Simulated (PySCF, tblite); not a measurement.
# C₂H₆CoO₂ (quartet): changes of charge

What do calculations give for the changes of charge of C₂H₆CoO₂ (quartet) (`C[O][Co][O]C`)?

Computed with tblite 0.8.0 and PySCF 2.14.0 and routines of our own; the level stands in each step. Atoms count from 0.

## 1. The starting structure

11 atoms, charge 0, multiplicity 4; geometry from: start built from the parent or by distance geometry.

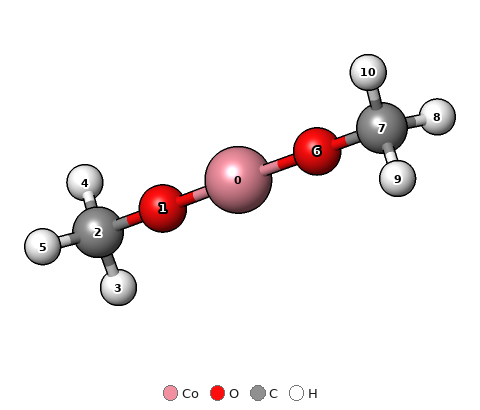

The starting geometry (cobalt pink, oxygen red, carbon grey, hydrogen white); sticks join atoms by distance alone.

## 2. Geometry optimisation with GFN2-xTB

Job settings and geometry (Å):

```
{"job": {"kind": "relax", "xc": "GFN2-xTB", "basis": "xTB"}, "charge": 0, "multiplicity": 4}
Co     0.054700    -0.007600    -0.007900
O      0.085100    -0.857200     1.390800
C      0.114800    -1.575600     2.593400
H     -0.755400    -2.249000     2.607600
H      0.019500    -0.889800     3.459800
H      1.012900    -2.151700     2.682900
O     -0.017900     0.861500    -1.434000
C     -0.096400     1.577700    -2.584200
H     -1.052500     2.106100    -2.639800
H     -0.057500     0.895700    -3.452900
H      0.703400     2.295300    -2.667700
```

Started as:

```console
OMP_NUM_THREADS=1 python redox_run.py task.json out
```

The driver reads the jobs from task.json and runs them one after another.

Output:

```text
step      E/eV     max force
  0    -518.60710    1.514
  1    -518.65406    0.339
  2    -518.65695    0.130
  3    -518.65876    0.123
  4    -518.65955    0.085
  5    -518.65985    0.051
  6    -518.65998    0.028
  7    -518.66003    0.026
  8    -518.66007    0.026
  9    -518.66011    0.021
 10    -518.66015    0.018
 11    -518.66018    0.015
 12    -518.66019    0.011
 13    -518.66020    0.009
```

Relaxation path:

| step | energy from step 0 (eV) | largest force (eV/Å) |
| --- | --- | --- |
| 0 | 0.0000 | 1.5137 |
| 1 | -0.0470 | 0.3392 |
| 2 | -0.0499 | 0.1300 |
| 3 | -0.0517 | 0.1227 |
| 4 | -0.0525 | 0.0850 |
| 5 | -0.0528 | 0.0510 |
| 6 | -0.0529 | 0.0279 |
| 7 | -0.0529 | 0.0263 |
| 8 | -0.0530 | 0.0262 |
| 9 | -0.0530 | 0.0212 |
| 10 | -0.0531 | 0.0184 |
| 11 | -0.0531 | 0.0151 |
| 12 | -0.0531 | 0.0109 |
| 13 | -0.0531 | 0.0095 |

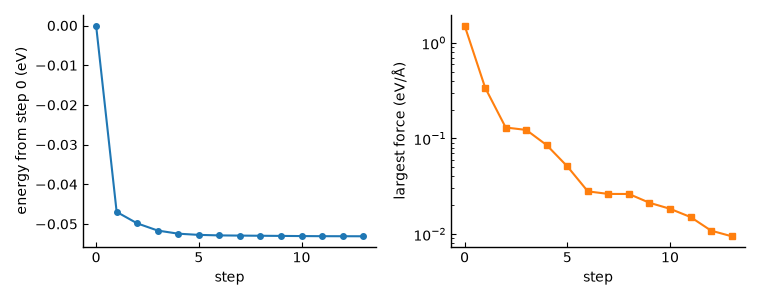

Energy and largest force along the relaxation.

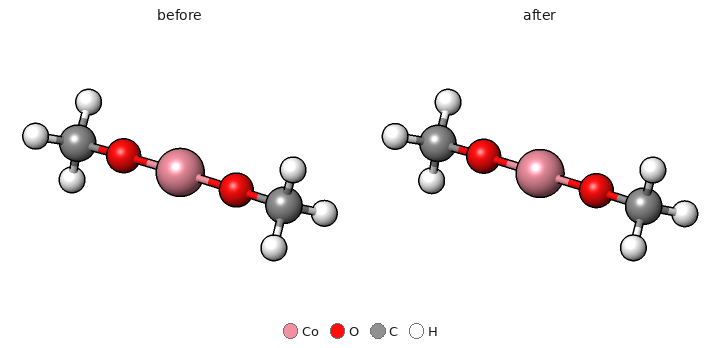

The geometry before (left) and after (right).

Close pairs (by a distance rule), those that changed most:

| bond | before (Å) | after (Å) | change (Å) |
| --- | --- | --- | --- |
| O1–C2 | 1.401 | 1.370 | -0.032 |
| C2–H5 | 1.071 | 1.099 | +0.028 |
| Co0–O1 | 1.637 | 1.660 | +0.023 |
| C7–H10 | 1.078 | 1.099 | +0.021 |
| O6–C7 | 1.357 | 1.370 | +0.013 |
| Co0–O6 | 1.672 | 1.660 | -0.012 |
| C2–H4 | 1.109 | 1.099 | -0.010 |
| C7–H9 | 1.105 | 1.099 | -0.006 |

The end geometry stands in the next job.

## 3. Infrared spectrum with GFN2-xTB

Job settings and geometry (Å):

```
{"job": {"kind": "ir", "xc": "GFN2-xTB", "basis": "xTB"}, "charge": 0, "multiplicity": 4}
Co     0.040257    -0.000533    -0.006668
O      0.097850    -0.859837     1.412301
C      0.097034    -1.568018     2.584528
H     -0.755366    -2.260685     2.618825
H      0.024461    -0.889829     3.446215
H      1.020868    -2.155014     2.682707
O     -0.012699     0.858934    -1.425911
C     -0.105677     1.569457    -2.593397
H     -1.058917     2.114657    -2.640063
H     -0.050116     0.897371    -3.461400
H      0.713155     2.298826    -2.669075
```

Output:

```text
mode    cm-1     km/mol
  1     -15.4      0.02
  2      68.9      7.33
  3      69.2      7.30
  4     141.4      0.04
  5     141.7      0.03
  6     172.3     24.63
  7     173.0     24.69
  8     436.3      0.04
  9     578.5    113.28
 10    1131.1      0.18
 11    1131.5      0.19
 12    1135.6      0.02
 13    1135.9      0.01
 14    1200.0    292.86
 15    1205.6      2.92
 16    1415.7      8.94
 17    1416.5      0.05
 18    1464.8      4.34
 19    1465.3      4.26
 20    1465.8      0.83
 21    1466.3      0.38
 22    2866.4     43.85
 23    2866.7     43.46
 24    2868.6     47.48
 25    2869.1     46.94
 26    2895.5     89.54
 27    2898.0     43.37
ZPE 207.525  H(298)-E 232.227  G(298)-E 117.701 kJ/mol  S 384.12 J/(mol K)
```

Which atoms move in the most intense modes:

| cm⁻¹ | km/mol | atoms |
| --- | --- | --- |
| 578 | 113.3 | Co0 49 %, C2 16 %, C7 16 % |
| 1200 | 292.9 | O6 34 %, C7 24 %, O1 23 %, C2 16 % |
| 2866 | 43.9 | H9 59 %, H8 25 % |
| 2867 | 43.5 | H10 53 %, H8 37 % |
| 2869 | 47.5 | H3 59 %, H4 24 % |
| 2869 | 46.9 | H5 52 %, H4 38 % |
| 2896 | 89.5 | H10 32 %, H9 32 %, H8 32 % |
| 2898 | 43.4 | H3 33 %, H5 32 %, H4 31 % |

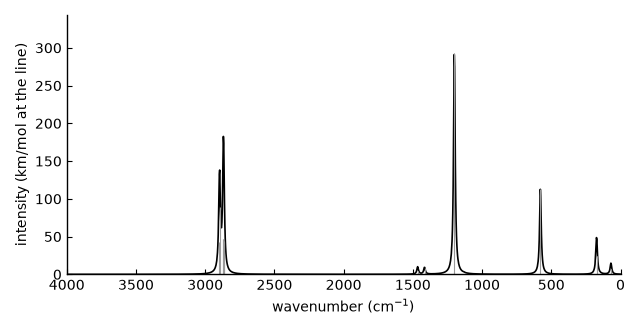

The infrared spectrum from these modes, unscaled. Lines are broadened to a width of 14 cm⁻¹ (Lorentzian).

## 4. Optimising the geometry at BP86-D3(BJ)/def2-SVP

The job, as its differences from that of step 3:

```diff
@@ -1,2 +1,2 @@
-{"job": {"kind": "ir", "xc": "GFN2-xTB", "basis": "xTB"}, "charge": 0, "multiplicity": 4}
+{"job": {"xc": "BP86", "basis": "def2-SVP", "d3": "d3bj", "grid": 1, "kind": "geom"}, "charge": 0, "multiplicity": 4}
 Co     0.040257    -0.000533    -0.006668
```

Output:

```text
step   0  E = -1612.91668762  max force = 0.016665
step   1  E = -1612.92119393  max force = 0.009893
step   2  E = -1612.92153052  max force = 0.001024
step   3  E = -1612.92154960  max force = 0.000452
step   4  E = -1612.92156214  max force = 0.000749
step   5  E = -1612.92157680  max force = 0.000480
step   6  E = -1612.92159277  max force = 0.000286
step   7  E = -1612.92160167  max force = 0.000904
step   8  E = -1612.92159225  max force = 0.001458
step   9  E = -1612.92159194  max force = 0.000723
step  10  E = -1612.92158998  max force = 0.000101
step  11  E = -1612.92158746  max force = 0.000112
step  12  E = -1612.92158636  max force = 0.000095
optimisation converged
```

Run time: 3.5 min. Hardware: 1 thread of Arm Neoverse V2, shared host; peak memory 0.49 GiB.

Along the way:

| step | energy from step 0 (eV) | largest force component (eV/Å) |
| --- | --- | --- |
| 0 | 0.0000 | 0.8569 |
| 1 | -0.1226 | 0.5087 |
| 2 | -0.1318 | 0.0527 |
| 3 | -0.1323 | 0.0232 |
| 4 | -0.1326 | 0.0385 |
| 5 | -0.1330 | 0.0247 |
| 6 | -0.1335 | 0.0147 |
| 7 | -0.1337 | 0.0465 |
| 8 | -0.1335 | 0.0750 |
| 9 | -0.1335 | 0.0372 |
| 10 | -0.1334 | 0.0052 |
| 11 | -0.1333 | 0.0058 |
| 12 | -0.1333 | 0.0049 |

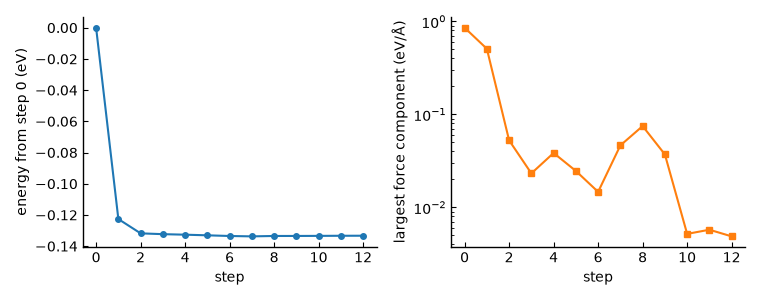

Energy and largest force along the relaxation.

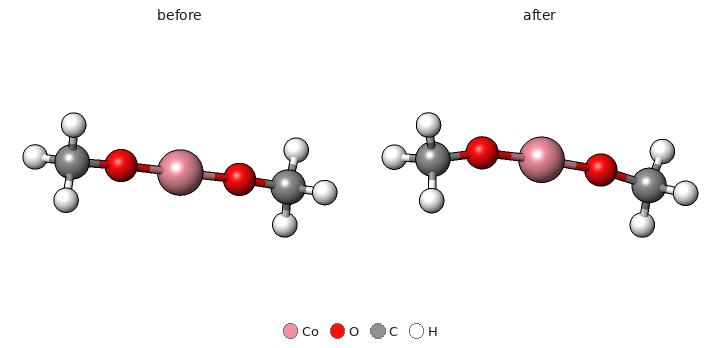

Before and after, at one scale.

Distances of close pairs at the start and the end, largest changes first:

| bond | before (Å) | after (Å) | change (Å) |
| --- | --- | --- | --- |
| Co0–O6 | 1.660 | 1.713 | +0.053 |
| Co0–O1 | 1.660 | 1.712 | +0.052 |
| C2–H3 | 1.099 | 1.118 | +0.019 |
| C2–H4 | 1.099 | 1.118 | +0.019 |
| C2–H5 | 1.099 | 1.118 | +0.019 |
| C7–H8 | 1.099 | 1.118 | +0.019 |
| C7–H9 | 1.099 | 1.118 | +0.019 |
| C7–H10 | 1.099 | 1.118 | +0.019 |

The next job starts from the end point, and lists it.

| at the end point | value |
| --- | --- |
| point group (found at 0.08 Å tolerance) | C1 |
| rotational constants (GHz, main isotopes) | 59.211, 1.278, 1.271 |
| dipole moment (D) | 0.35 |
| ⟨S²⟩ | 3.762 |

## 5. Single point (C₂H₆CoO₂ (quartet)): PBE0-D3(BJ)/ma-def2-SVP

Geometry: BP86-D3(BJ)/def2-SVP.

Job settings and geometry (Å):

```
{"job": {"kind": "sp", "xc": "PBE0", "basis": "ma-def2-SVP", "d3": "d3bj", "grid": 2}, "charge": 0, "multiplicity": 4}
Co     0.264036    -0.004478    -0.021158
O      0.246611    -0.943121     1.409942
C      0.061755    -1.632048     2.590586
H     -0.844159    -2.286331     2.550822
H     -0.067442    -0.938531     3.458196
H      0.935854    -2.290014     2.821055
O      0.202641     0.937923    -1.449983
C     -0.125616     1.634289    -2.595650
H     -1.133202     2.112957    -2.518196
H     -0.142904     0.967630    -3.493257
H      0.612326     2.448014    -2.803437
```

Output:

```text
final grid: 90360 points
cycle   1  E = -1612.2273238887  dE =  6.185e-07  |g| = 1.510e-03  |ddm| = 2.697e-03
cycle   2  E = -1612.2273191943  dE =  4.694e-06  |g| = 3.956e-03  |ddm| = 6.874e-03
cycle   3  E = -1612.2273247203  dE = -5.526e-06  |g| = 2.985e-04  |ddm| = 5.240e-03
cycle   4  E = -1612.2273247607  dE = -4.040e-08  |g| = 6.362e-05  |ddm| = 3.112e-04
cycle   5  E = -1612.2273248130  dE = -5.226e-08  |g| = 4.800e-05  |ddm| = 7.979e-04
cycle   6  E = -1612.2273248357  dE = -2.268e-08  |g| = 3.990e-05  |ddm| = 4.523e-04
cycle   7  E = -1612.2273248641  dE = -2.843e-08  |g| = 2.545e-05  |ddm| = 8.195e-04
cycle   8  E = -1612.2273248745  dE = -1.044e-08  |g| = 1.602e-05  |ddm| = 6.484e-04
cycle   9  E = -1612.2273248759  dE = -1.360e-09  |g| = 8.903e-06  |ddm| = 1.873e-04
converged SCF energy = -1612.2273248759
```

Wall time 2.2 min (1 thread of Arm Neoverse V2, shared host); peak memory 0.61 GiB.

## 6. Single point (C₂H₆CoO₂+ (triplet)): PBE0-D3(BJ)/ma-def2-SVP

Geometry: BP86-D3(BJ)/def2-SVP, that of another charge or spin state.

The job, as its differences from that of step 5:

```diff
@@ -1,2 +1,2 @@
-{"job": {"kind": "sp", "xc": "PBE0", "basis": "ma-def2-SVP", "d3": "d3bj", "grid": 2}, "charge": 0, "multiplicity": 4}
+{"job": {"kind": "sp", "xc": "PBE0", "basis": "ma-def2-SVP", "d3": "d3bj", "grid": 2}, "charge": 1, "multiplicity": 3}
 Co     0.264036    -0.004478    -0.021158
```

Output:

```text
final grid: 90360 points
cycle   1  E = -1611.8938802016  dE = -2.941e-06  |g| = 2.083e-03  |ddm| = 5.014e-03
cycle   2  E = -1611.8938603805  dE =  1.982e-05  |g| = 7.576e-03  |ddm| = 9.780e-03
cycle   3  E = -1611.8938870804  dE = -2.670e-05  |g| = 9.481e-04  |ddm| = 7.021e-03
cycle   4  E = -1611.8938882309  dE = -1.151e-06  |g| = 8.264e-04  |ddm| = 1.182e-03
cycle   5  E = -1611.8938876713  dE =  5.596e-07  |g| = 8.267e-04  |ddm| = 5.568e-04
cycle   6  E = -1611.8938393903  dE =  4.828e-05  |g| = 8.545e-04  |ddm| = 4.793e-02
cycle   7  E = -1611.8938379152  dE =  1.475e-06  |g| = 8.560e-04  |ddm| = 1.463e-03
cycle   8  E = -1611.8938358265  dE =  2.089e-06  |g| = 8.844e-04  |ddm| = 2.079e-03
cycle   9  E = -1611.8938939406  dE = -5.811e-05  |g| = 1.089e-03  |ddm| = 5.784e-02
cycle  10  E = -1611.8939753412  dE = -8.140e-05  |g| = 1.267e-03  |ddm| = 8.152e-02
cycle  11  E = -1611.8938619721  dE =  1.134e-04  |g| = 1.997e-03  |ddm| = 1.115e-01
...
cycle  57  E = -1611.8944350583  dE = -6.463e-07  |g| = 1.291e-04  |ddm| = 6.023e-03
cycle  58  E = -1611.8944355227  dE = -4.644e-07  |g| = 1.317e-04  |ddm| = 5.007e-03
cycle  59  E = -1611.8944360165  dE = -4.937e-07  |g| = 9.516e-05  |ddm| = 5.394e-03
cycle  60  E = -1611.8944362284  dE = -2.119e-07  |g| = 7.492e-05  |ddm| = 2.977e-03
cycle  61  E = -1611.8944363450  dE = -1.166e-07  |g| = 7.697e-05  |ddm| = 1.987e-03
cycle  62  E = -1611.8944364919  dE = -1.470e-07  |g| = 6.341e-05  |ddm| = 2.038e-03
cycle  63  E = -1611.8944366814  dE = -1.895e-07  |g| = 6.162e-05  |ddm| = 3.106e-03
cycle  64  E = -1611.8944365702  dE =  1.113e-07  |g| = 7.105e-05  |ddm| = 2.685e-03
cycle  65  E = -1611.8944368312  dE = -2.611e-07  |g| = 5.669e-05  |ddm| = 5.007e-03
cycle  66  E = -1611.8944368278  dE =  3.383e-09  |g| = 4.946e-05  |ddm| = 6.997e-04
converged SCF energy = -1611.8944368278
```

Wall time 3.9 min (1 thread of Arm Neoverse V2, shared host); peak memory 0.64 GiB.

## 7. Geometry optimisation with GFN2-xTB

This step treats C₂H₆CoO₂+ (triplet).

Job settings and geometry (Å):

```
{"job": {"kind": "relax", "xc": "GFN2-xTB", "basis": "xTB"}, "charge": 1, "multiplicity": 3}
Co     0.280300    -0.010600    -0.026400
O      0.235900    -0.934500     1.386900
C      0.079200    -1.639700     2.593800
H     -0.846700    -2.271700     2.530200
H     -0.070700    -0.942400     3.469500
H      0.924900    -2.291700     2.812300
O      0.203100     0.943800    -1.461000
C     -0.114200     1.643300    -2.590600
H     -1.124200     2.106100    -2.519400
H     -0.152300     0.965000    -3.488000
H      0.605400     2.444000    -2.810300
```

Output:

```text
step      E/eV     max force
  0    -506.63724    2.496
  1    -506.75858    1.110
  2    -506.86355    1.102
  3    -506.94999    1.246
  4    -507.03831    1.198
  5    -507.10967    0.653
  6    -507.15857    0.752
  7    -507.20973    0.614
  8    -507.23105    0.288
  9    -507.23456    0.123
 10    -507.23552    0.084
 11    -507.23606    0.073
 12    -507.23657    0.067
 13    -507.23701    0.053
 14    -507.23735    0.061
 15    -507.23769    0.070
 16    -507.23819    0.083
 17    -507.23915    0.126
 18    -507.24088    0.160
 19    -507.24310    0.163
 20    -507.24511    0.147
 21    -507.24684    0.093
 22    -507.24782    0.093
 23    -507.24889    0.092
 24    -507.24980    0.076
 25    -507.25025    0.049
 26    -507.25048    0.042
 27    -507.25077    0.055
 28    -507.25120    0.067
 29    -507.25166    0.070
 30    -507.25197    0.048
 31    -507.25213    0.042
 32    -507.25230    0.042
 33    -507.25256    0.050
 34    -507.25284    0.043
 35    -507.25301    0.025
 36    -507.25307    0.017
 37    -507.25310    0.016
 38    -507.25313    0.013
 39    -507.25315    0.008
```

Step by step: (not every step is listed)

| step | energy from step 0 (eV) | largest force (eV/Å) |
| --- | --- | --- |
| 0 | 0.0000 | 2.4963 |
| 1 | -0.1213 | 1.1100 |
| 2 | -0.2263 | 1.1022 |
| 3 | -0.3127 | 1.2459 |
| 4 | -0.4011 | 1.1985 |
| 5 | -0.4724 | 0.6528 |
| 6 | -0.5213 | 0.7520 |
| 7 | -0.5725 | 0.6137 |
| 8 | -0.5938 | 0.2879 |
| 10 | -0.5983 | 0.0836 |
| 12 | -0.5993 | 0.0672 |
| 14 | -0.6001 | 0.0613 |
| 16 | -0.6009 | 0.0826 |
| 18 | -0.6036 | 0.1600 |
| 20 | -0.6079 | 0.1467 |
| 22 | -0.6106 | 0.0928 |
| 24 | -0.6126 | 0.0762 |
| 26 | -0.6132 | 0.0421 |
| 28 | -0.6140 | 0.0673 |
| 30 | -0.6147 | 0.0483 |
| 32 | -0.6151 | 0.0425 |
| 34 | -0.6156 | 0.0435 |
| 35 | -0.6158 | 0.0251 |
| 36 | -0.6158 | 0.0169 |
| 37 | -0.6159 | 0.0160 |
| 38 | -0.6159 | 0.0135 |
| 39 | -0.6159 | 0.0077 |

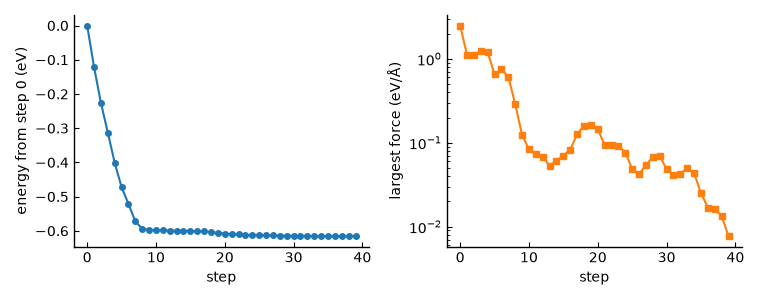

Energy and force, step by step.

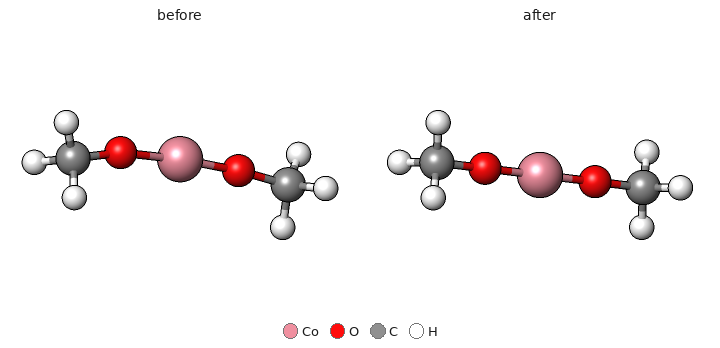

The geometry before (left) and after (right).

Close pairs (by a distance rule), those that changed most:

| bond | before (Å) | after (Å) | change (Å) |
| --- | --- | --- | --- |
| Co0–O6 | 1.725 | 1.565 | -0.160 |
| Co0–O1 | 1.689 | 1.565 | -0.124 |
| O1–C2 | 1.407 | 1.370 | -0.036 |
| C2–H4 | 1.129 | 1.098 | -0.032 |
| C7–H9 | 1.126 | 1.098 | -0.028 |
| C2–H3 | 1.123 | 1.098 | -0.025 |
| C7–H8 | 1.113 | 1.098 | -0.016 |
| C2–H5 | 1.090 | 1.098 | +0.008 |

The end geometry stands in the next job.

(Continued in part 2 of 4.)
